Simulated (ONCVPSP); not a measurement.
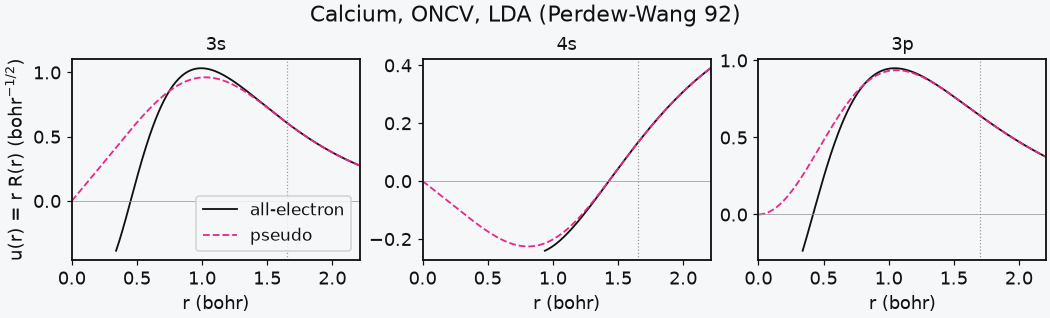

Fig. 1: All-electron valence functions (solid) with their pseudo partners (dashed). Dotted lines mark the matching radii. The innermost oscillations of some all-electron curves aren't drawn. Pseudo-waves: 3s has no node; 4s has a node at about 1.4 bohr; 3p has no node. A node in 4s is expected, since a lower shell of the same l is also in the valence and the two must stay orthogonal.

## Ca: pseudopotential generation

- system: calcium (Ca, Z = 20), core [Ne], reference valence 3s2 3p6 4s2, valence charge 10.
- method: ONCV potential, LDA (Perdew-Wang 92), scalar-relativistic, made with ONCVPSP 4.0.1

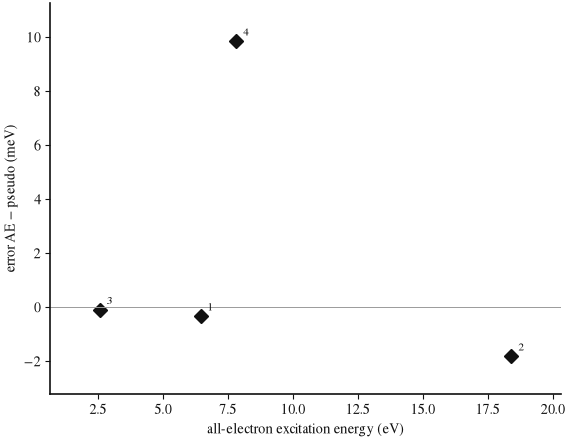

Fig. 2: Errors, all-electron minus pseudo, of the energies of valence configurations relative to the unpolarised reference 3s2 3p6 4s2. Points: 1 = 3s2 3p6 4s1; 2 = 3s2 3p6 4s0; 3 = 3s2 3p6 4s1.5; 4 = 3s2 3p6 3d1 4s0.

- Worst configuration: 3s2 3p6 3d1 4s0 (charge +1): the error is +9.9 meV on an all-electron energy of +7.79 eV relative to the reference, or 0.13 %.
- Configurations within 10 meV and within 50 meV: 4 and 4 of 4.
- Errors in meV: 3s2 3p6 4s1: -0.3; 3s2 3p6 4s0: -1.8; 3s2 3p6 4s1.5: -0.1; 3s2 3p6 3d1 4s0: +9.9. The potential isn't sound: its ghost test gives GHOST(-) flagged for d at -53.8 eV; no localised positive-energy state flagged (flags above 300 eV left out).

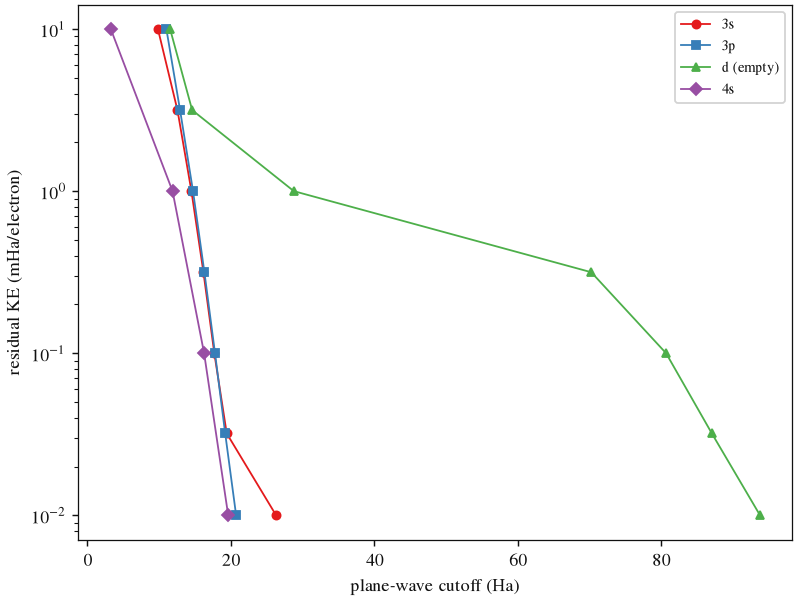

Fig. 3: Residual kinetic energy of the pseudo-waves (the first of each channel, and further valence shells) beyond the plane-wave cutoff, as the generator prints it.

- Cutoffs for the occupied states: 15 Ha for 1 mHa and 18 Ha for 0.1 mHa per electron. The first is set by 3p.
- Hardest wave at 1 mHa per electron: d (empty), with rc = 1.65 bohr and qcut = 5.3 1/bohr. The optimisation minimises, but can't always remove, the kinetic energy above qcut²/2 = 14.0 Ha, and a larger rc would as a rule soften the wave at some cost in transferability.
- Cutoffs for 1 mHa per electron: d (empty): 29 Ha; 3p: 15 Ha; 3s: 14 Ha; 4s: 12 Ha.

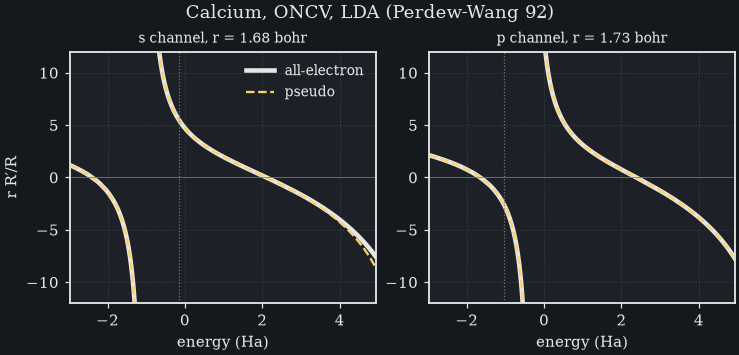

Fig. 4: Logarithmic derivatives r R′/R at the test radius against energy, all-electron atom (solid) and pseudo-atom (dashed). Here R(r) is the radial function. The dotted line marks the reference energy of the channel. Not drawn: d: not judged, the stored energies step over a narrow level; f: not judged.

- Zeros of the logarithmic derivative: s: all-electron -2.4 and 2.1 Ha, pseudo -2.4 and 2.1 Ha; p: all-electron -1.7 and 2.4 Ha, pseudo -1.7 and 2.4 Ha.
- Poles, where the radial function vanishes at the test radius: s: all-electron at -1.0 Ha, pseudo at -1.0 Ha; p: all-electron at -0.3 Ha, pseudo at -0.3 Ha.

Input and output of the run follow.

Input file:
```
# ATOM AND REFERENCE CONFIGURATION
# atsym  z   nc   nv     iexc    psfile
  Ca 20.00    3    3  -001012      upf
#
#   n    l    f
    1    0    2.00
    2    0    2.00
    2    1    6.00
    3    0    2.00
    3    1    6.00
    4    0    2.00
#
# PSEUDOPOTENTIAL AND OPTIMIZATION
# lmax
    2
#
#   l,   rc,      ep,       ncon, nbas, qcut
    0    1.65    0.00    3    6    6.40
    1    1.70    0.00    4    9    9.40
    2    1.65    0.34    4    8    5.30
#
# LOCAL POTENTIAL
# lloc, lpopt,  rc(5),   dvloc0
    4    5    1.30    0.00
#
# VANDERBILT-KLEINMAN-BYLANDER PROJECTORs
# l, nproj, debl
    0    2    0.60
    1    2    4.00
    2    3    0.40
#
# MODEL CORE CHARGE
# icmod, fcfact, rcfact
    3    4.25    1.65
#
# LOG DERIVATIVE ANALYSIS
# epsh1, epsh2, depsh
   -3.00    5.00    0.02
#
# OUTPUT GRID
# rlmax, drl
    6.00    0.01
#
# TEST CONFIGURATIONS
# ncnf
    4
# nvcnf
#   n    l    f
    3
    3    0    2.00
    3    1    6.00
    4    0    1.00
#
    3
    3    0    2.00
    3    1    6.00
    4    0    0.00
#
    3
    3    0    2.00
    3    1    6.00
    4    0    1.50
#
    4
    3    0    2.00
    3    1    6.00
    4    0    0.00
    3    2    1.00
#
```

Command:
```bash
oncvpsp.x < Ca.dat > Ca.out
```

Log (extracts):
```
ONCVPSP  (Optimized Norm-Conservinng Vanderbilt PSeudopotential)
scalar-relativistic version 4.0.1

#   n    l    f        energy (Ha)
    1    0    2.00    -1.4471888E+02
    2    0    2.00    -1.5181745E+01
    2    1    6.00    -1.2295595E+01
    3    0    2.00    -1.7210597E+00
    3    1    6.00    -1.0284479E+00
    4    0    2.00    -1.4200998E-01

Reference configufation results
  iterations    20
  all-electron total energy (Ha)   -6.78691466D+02

Begin loop to  construct optimized pseudo wave functions
and semi-local pseudopoentials for all angular momenta

Calculating optimized projector #   1

 for l=   0

    Fraction of norm inside rc  0.873142
    Optimizing pswf for qcut=   6.39 a_B^-1,  ecut=  20.41 Ha
    Residual kinetic energy error=  1.46D-05 Ha

    Energy error per electron        Cutoff
         Ha          eV             Ha
         0.01000     0.27211        9.82
         0.00100     0.02721       14.49
         0.00010     0.00272       17.68
         0.00001     0.00027       26.30

Calculating optimized projector #   2

 for l=   0

    Fraction of norm inside rc  0.036214
    Optimizing pswf for qcut=   6.39 a_B^-1,  ecut=  20.41 Ha
    Residual kinetic energy error=  5.55D-06 Ha

    Energy error per electron        Cutoff
         Ha          eV             Ha
         0.01000     0.27211        3.25
         0.00100     0.02721       11.86
         0.00010     0.00272       16.26
         0.00001     0.00027       19.62

   Wellstate for l =  1  n =  6
     eigenvalue =   2.9716
     asymptotic potential =   3.4716
     half-point radius =  3.8703

Calculating optimized projector #   1

 for l=   1

    Fraction of norm inside rc  0.816798
    Optimizing pswf for qcut=   9.41 a_B^-1,  ecut=  44.28 Ha
    Residual kinetic energy error=  1.56D-09 Ha

    Energy error per electron        Cutoff
         Ha          eV             Ha
         0.01000     0.27211       11.00
         0.00100     0.02721       14.71
         0.00010     0.00272       17.78
         0.00001     0.00027       20.72

Calculating optimized projector #   2

 for l=   1

    Fraction of norm inside rc  0.094989
    Optimizing pswf for qcut=   9.41 a_B^-1,  ecut=  44.28 Ha
    Residual kinetic energy error=  2.59D-08 Ha

    Energy error per electron        Cutoff
         Ha          eV             Ha
         0.01000     0.27211       11.40
         0.00100     0.02721       15.30
         0.00010     0.00272       18.97
         0.00001     0.00027       31.79

WARNING wellstate: moderately localized bound state found for n= 3 l=  2
WARNING scattering state with energy  0.05000000
WARNING will be used for the first projector

   Wellstate for l =  2  n =  4
     eigenvalue =   0.0500
     asymptotic potential =   0.5500
     half-point radius = 23.9235

   Wellstate for l =  2  n =  4
     eigenvalue =   0.4500
     asymptotic potential =   0.9500
     half-point radius =  5.0818

   Wellstate for l =  2  n =  5
     eigenvalue =   0.8500
     asymptotic potential =   1.3500
     half-point radius =  6.2068

Calculating optimized projector #   1

 for l=   2

    Fraction of norm inside rc  0.053978
    Optimizing pswf for qcut=   5.30 a_B^-1,  ecut=  14.06 Ha
    Residual kinetic energy error=  3.76D-03 Ha

    Energy error per electron        Cutoff
         Ha          eV             Ha
         0.01000     0.27211       11.52
         0.00100     0.02721       28.77
         0.00010     0.00272       80.67
         0.00001     0.00027       93.77

Calculating optimized projector #   2

 for l=   2

    Fraction of norm inside rc  0.179092
    Optimizing pswf for qcut=   5.30 a_B^-1,  ecut=  14.06 Ha
    Residual kinetic energy error=  2.02D-02 Ha

    Energy error per electron        Cutoff
         Ha          eV             Ha
         0.01000     0.27211       15.70
         0.00100     0.02721       47.05
         0.00010     0.00272      109.48
         0.00001     0.00027      139.00

Calculating optimized projector #   3

 for l=   2

    Fraction of norm inside rc  0.099796
    Optimizing pswf for qcut=   5.30 a_B^-1,  ecut=  14.06 Ha
    Residual kinetic energy error=  2.13D-02 Ha

    Energy error per electron        Cutoff
         Ha          eV             Ha
         0.01000     0.27211       15.82
         0.00100     0.02721       36.04
         0.00010     0.00272      110.03
         0.00001     0.00027      135.23

Construct Vanderbilt / Kleinmman-Bylander projectors

B matrix Hermiticity error, ll=   0
   1   2    7.9792E-05

  Orthonormal projector coefficients  6.7537E+00  1.1103E+00

B matrix Hermiticity error, ll=   1
   1   2    2.3289E-04

  Orthonormal projector coefficients  2.8581E+00  4.7382E-01

B matrix Hermiticity error, ll=   2
   1   2   -7.3030E-06
   1   3    1.1979E-05
   2   3    1.2553E-05

  Orthonormal projector coefficients -7.5646E+01 -7.2719E+00 -2.7041E+00

Model core correction analysis
  based on d2Exc/dn_idn_j

d2excae - all-electron derivatives

   -3.813502D-02   -3.481944D-02   -2.665804D-03
   -3.481978D-02   -3.294853D-02   -3.628616D-03
   -2.665713D-03   -3.628116D-03   -2.753098D-02

d2excps - pseudofunction derivatives with no core correction

   -4.364260D-02   -3.850935D-02   -3.161804D-03
   -3.850995D-02   -3.638993D-02   -3.893292D-03
   -3.161845D-03   -3.892820D-03   -2.757246D-02

rms 2nd derivative error    2.789732E-03

rmatch, rhocmatch    0.6182    9.9376

Teter function model core charge with specified parameters

d2excps - pseudofunction derivatives with core correction

   -3.394939D-02   -3.197260D-02   -2.462046D-03
   -3.197257D-02   -3.142071D-02   -3.447927D-03
   -2.461901D-03   -3.447402D-03   -2.751962D-02

rms 2nd derivative error    2.005918E-03

Pseudoatom total energy  -37.160290

Diagnostic tests using Vanderbilt-Kleinman-Bylander pseudopotentials
  1 or more projectors used as specified by nproj input data

   l    rcore       rmatch      e in        delta e   norm test  slope test

   0   1.6587931   1.7091577  -1.7210597   0.0000157   1.0000949   1.0001066
   0   1.6587931   1.7091577  -0.1420100   0.0000019   1.0000313   1.0000291

   1   1.7091577   1.7610514  -1.0284479  -0.0000028   1.0000558   1.0000667
   1   1.7091577   1.7610514   2.9715521   0.0000705   1.0001468   1.0001468

   2   1.6587931   1.7091577   0.0500000   0.0000014   1.0000817   1.0000817
   2   1.6587931   1.7091577   0.4500000   0.0000003   1.0001048   1.0001048
   2   1.6587931   1.7091577   0.8500000  -0.0000003   1.0001299   1.0001299

 Testing for bound ghosts
   n   l    E NL Schr. Eq   E Basis Diag.   E Cutoff

   1   0       -1.721044       -1.721047     46.34
   2   0       -0.142008       -0.020167     46.34

   2   1       -1.028451       -1.028352    135.41

       2                       -1.976936    160.98  WARNING - GHOST(-)
   3   2       -0.078392       -0.056390    160.98

 Testing for highly-localized positive-energy ghosts
       l    <radius>/rc     E Basis Diag.   E Cutoff

       2        0.907519       27.537080    160.98  WARNING - GHOST(+)

Test configuration 0

   n   l     f        eae           eps        diff
   1   0  2.0000 -144.71888311
   2   0  2.0000  -15.18174480
   2   1  6.0000  -12.29559536
   3   0  2.0000   -1.72105965   -1.72104390    1.57D-05
   3   1  6.0000   -1.02844786   -1.02845070   -2.84D-06
   4   0  2.0000   -0.14200998   -0.14200809    1.89D-06

    Total energies and differences
      AE_ref= -6.78691466D+02  AE_tst= -6.78691466D+02  dif=  0.00D+00
      PS_ref= -3.71602899D+01  PS_tst= -3.71602899D+01  dif=  2.13D-14
      PSP excitation error= -2.13D-14

Test configuration 1

   n   l     f        eae           eps        diff
   1   0  2.0000 -144.97995205
   2   0  2.0000  -15.44168477
   2   1  6.0000  -12.55561170
   3   0  2.0000   -1.97720153   -1.97743761   -2.36D-04
   3   1  6.0000   -1.28331761   -1.28337994   -6.23D-05
   4   0  1.0000   -0.33697446   -0.33698802   -1.36D-05

    Total energies and differences
      AE_ref= -6.78691466D+02  AE_tst= -6.78454144D+02  dif=  2.37D-01
      PS_ref= -3.71602899D+01  PS_tst= -3.69229559D+01  dif=  2.37D-01
      PSP excitation error= -1.22D-05

Test configuration 2

   n   l     f        eae           eps        diff
   1   0  2.0000 -145.29315020
   2   0  2.0000  -15.75278605
   2   1  6.0000  -12.86684511
   3   0  2.0000   -2.28120418   -2.28196042   -7.56D-04
   3   1  6.0000   -1.58468448   -1.58490578   -2.21D-04

    Total energies and differences
      AE_ref= -6.78691466D+02  AE_tst= -6.78015152D+02  dif=  6.76D-01
      PS_ref= -3.71602899D+01  PS_tst= -3.64839089D+01  dif=  6.76D-01
      PSP excitation error= -6.66D-05

Test configuration 3

   n   l     f        eae           eps        diff
   1   0  2.0000 -144.84204745
   2   0  2.0000  -15.30447357
   2   1  6.0000  -12.41835318
   3   0  2.0000   -1.84230826   -1.84238895   -8.07D-05
   3   1  6.0000   -1.14919525   -1.14921918   -2.39D-05
   4   0  1.5000   -0.23624490   -0.23624690   -2.01D-06

    Total energies and differences
      AE_ref= -6.78691466D+02  AE_tst= -6.78597233D+02  dif=  9.42D-02
      PS_ref= -3.71602899D+01  PS_tst= -3.70660537D+01  dif=  9.42D-02
      PSP excitation error= -3.41D-06

Test configuration 4

   n   l     f        eae           eps        diff
   1   0  2.0000 -144.84130304
   2   0  2.0000  -15.27755459
   2   1  6.0000  -12.39396938
   3   0  2.0000   -1.83225049   -1.83494887   -2.70D-03
   3   1  6.0000   -1.14595991   -1.14732732   -1.37D-03
   3   2  1.0000   -0.21533244   -0.21570867   -3.76D-04

    Total energies and differences
      AE_ref= -6.78691466D+02  AE_tst= -6.78405178D+02  dif=  2.86D-01
      PS_ref= -3.71602899D+01  PS_tst= -3.68743637D+01  dif=  2.86D-01
      PSP excitation error=  3.62D-04
```

Key numbers:

- outcome: generated, with a ghost state
- cutoffs needed: 15 Ha and 18 Ha (the cutoffs at which the residual kinetic energy of the hardest occupied pseudo-wave falls to 1 and 0.1 mHa per electron); the channels without a valence shell are harder: d needs 29 Ha for 1 mHa
- ghost test: GHOST(-) flagged for d at -53.8 eV; no localised positive-energy state flagged (flags above 300 eV left out)
- largest excitation error: +9.9 meV (all-electron minus pseudo) for 3s2 3p6 3d1 4s0, out of 4 test configurations
- rms error of d²Exc/dni dnj: 2.79 mHa without and 2.01 mHa with the model core
- range over which the phases arctan(r R′/R) at the test radius agree within 0.05 rad (a looser test near the poles than one of phase shifts): s: over the whole range computed; p: over the whole range computed; d: not judged, the stored energies step over a narrow level; f: not judged, local potential alone
- hardware: 1 CPU thread, shared host
- wall time: 6.1 s

Notes:

The potential has a bound ghost state, so it can't be used as it stands. Warnings of the program, in the generation or the tests: wellstate: moderately localized bound state found for n= 3 l= 2.
